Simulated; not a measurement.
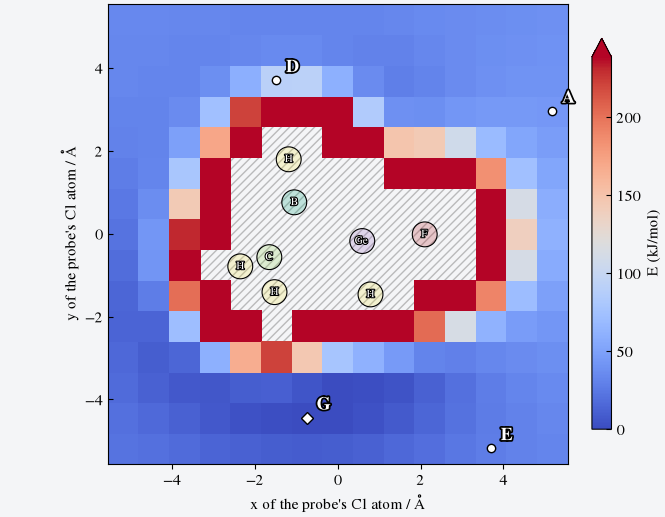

CH₄BFGe (SMILES [F][GeH]1[BH][CH2]1) with the probe Cl-. 
- The probe is moved over the molecule's main plane.
- Coordinates scanned: (1) x of the probe's Cl atom; (2) y of the probe's Cl atom.
- Nothing is relaxed (molecule and probe rigid).
- The scan uses a 15 × 15 grid. At 39 points there is no value (left out of the scan, as a rule where atoms come close).
- Energies are in kJ/mol, from the lowest grid point.
- Energies and slopes of some neighbouring points disagree (a jump in structure or state, or too coarse a mesh).
- All numbers below come from RHF/def2-SVPD.

Drawn: one coloured cell a grid point, labelled circles for the molecule's atoms, projected on the plane, one colour for all values above the top of the scale, hatched blanks where no value was computed, lettered points.

### Is D the lowest point of the computed grid?

No. D lies 91 kJ/mol above the lowest grid point, which is at x of the probe's Cl atom = −0.74 Å, y of the probe's Cl atom = −4.44 Å [nearest 1 H at 3.17 Å].

### Rank the lettered points by energy, lowest first.

G (0 kJ/mol), E (27 kJ/mol), A (43 kJ/mol), D (91 kJ/mol).

Time and hardware: the run behind this (9 atoms in its input) took 28 min (wall time) on one thread of Arm Neoverse V2. The command was `dft run input.yaml --threads 1 --pin off --max-ram 2560MiB --backend cpu --events-out ev --progress --plain --runs-dir out`. The host was shared, and the program was a development build.
